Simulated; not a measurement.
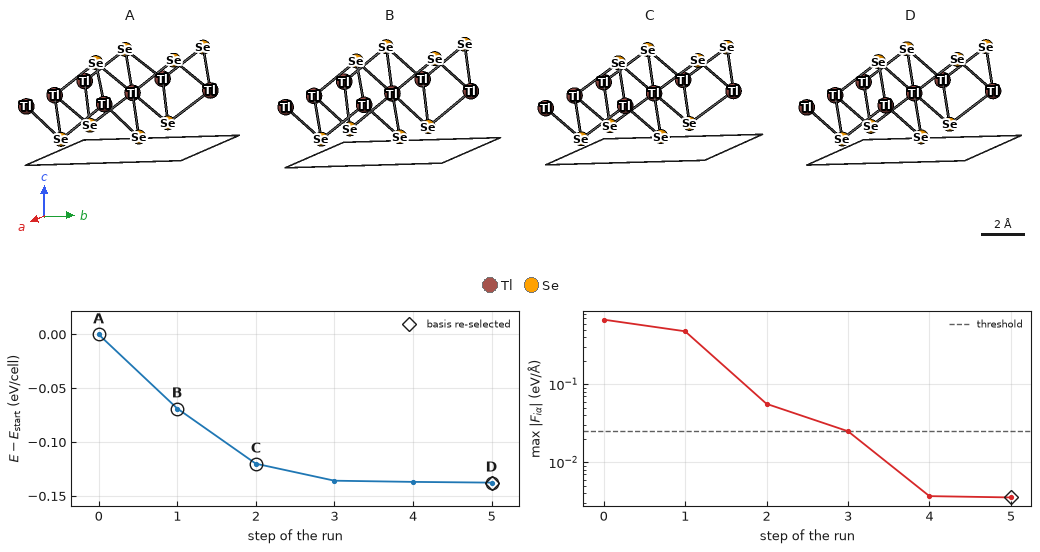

Frames of a relaxation of a free-standing layer of TlSe₂ (a generated structure, set up in P1) (coarse preliminary run), marked on the history of the run. A ball-and-stick model of the 1 × 2 repeat of the cell, outlined in the plane, without the vacuum, seen slightly off an axis.

These are results of DFT PBE, scalar-relativistic, plane waves, PAW, not measurements. Set-up: plane-wave cutoff 420 eV; k-point mesh 6 × 6 × 1; occupations gaussian; smearing width 0.2 eV; no spin polarisation; cell and atoms relaxed; force threshold 0.025 eV/Å; at most 60 steps.

Q: What happens along the run?

A: The energy falls by 0.137 eV per cell of the calculation in 4 accepted moves (5 points after the start). The largest force component goes from 0.68 to 0.0035 eV/Å. The SCF was repeated once at an unchanged geometry on a basis and grid sized afresh for the cell, which shifted the energy by 0.7 meV per cell of the calculation at most. A Se atom moves most relative to the cell and the layer's centre: 0.14 Å at 61° to the normal (+c side). By element the largest moves are Se 0.14 Å, Tl 0.07 Å. In the plane the drawn cell goes a 7.815 → 7.788 Å (−0.3 %), b 7.506 → 7.588 Å (+1.1 %). Some distances before and after: Se–Tl 2.656 → 2.835 Å, Se–Tl 2.703 → 2.833 Å, Se–Tl 2.751 → 2.832 Å, Se–Tl 2.765 → 2.843 Å. Bond angles that change, for instance: Se–Tl–Se 90.9° → 86.9°, Se–Tl–Se 97.6° → 93.7°, Se–Tl–Se 91.4° → 87.5°. Cost: 3.8 min on 1 thread of AMD EPYC 9R45 96-Core Processor (Zen 5) (shared host), peak memory 1.1 GiB. From step 0 to 1: a Se atom moves most (0.20 Å), energy −68.7 meV per cell of the calculation. From step 1 to 2: a Se atom moves most (0.17 Å), energy −51.2 meV per cell of the calculation. From step 2 to 5: a Se atom moves most (0.05 Å), energy −17.6 meV per cell of the calculation.

```
step  E − E(0), meV/atom  largest force component, eV/Å                      note
   0                0.00                         0.6758                          
   1              -11.45                         0.4791                          
   2              -19.99                         0.0562                          
   3              -22.61                         0.0250                          
   4              -22.80                         0.0037                          
   5              -22.91                         0.0035  same geometry, new basis
```
